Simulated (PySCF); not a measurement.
```xyz
18

C    -3.0133    0.1532    0.1207
C    -1.8334   -0.1209    0.6450
C    -0.5306    0.2673    0.0264
Si    0.2767   -1.2648   -0.7976
S     2.1319   -0.6058   -1.6598
C     2.8014    0.2783   -0.2109
S     1.8477    1.7131    0.3511
C     0.3919    0.8697    1.0754
F     0.8189   -0.0978    1.9511
H    -3.9302   -0.1595    0.5890
H    -3.1089    0.7012   -0.8022
H    -1.7551   -0.6746    1.5706
H    -0.7028    1.0375   -0.7316
H    -0.5282   -1.6961   -1.9248
H     0.5553   -2.2878    0.2043
H     2.9080   -0.4149    0.6200
H     3.7722    0.6682   -0.5049
H    -0.1102    1.6401    1.6724
```

Geometry: GFN2-xTB.

Method: PBE0/pcSseg-1, SCF density, gas phase, non-relativistic in PySCF 2.14.0.

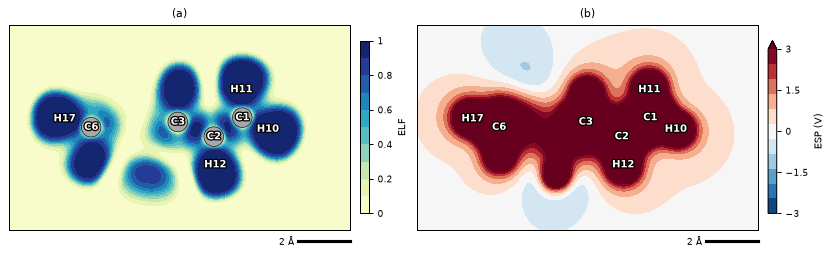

C₅H₉FS₂Si. (a) ELF; (b) electrostatic potential on the plane of atoms C1, C2 and C3. Grey discs cover the atomic cores in the ELF map.

Q: What do the fields say about this system?

A:
- The section cuts through C and H sites.
- C–C (1.32 Å): the ELF peaks at about 0.95 between the atoms (a short, multiple covalent bond).
- C–H (1.08 Å): the ELF climbs to about 1 towards the hydrogen, as it does in any bond to H; an ordinary covalent bond to hydrogen.
- C–C (1.49 Å): the ELF peaks at about 0.95 between the atoms: a shared electron pair.
- The ELF also peaks beside F9, away from the bonds: lone-pair regions.
- Outside the dense part of the molecule the potential is most negative (−0.8 V) near S5, which lies off the plane.

The PBE0/pcSseg-1 NMR shielding run behind this (18 atoms in its input) needed 39 s of wall time on one thread of Intel Xeon 6975P-C, with a peak memory of 1.1 GiB. The host was shared with other jobs, which can slow a run.
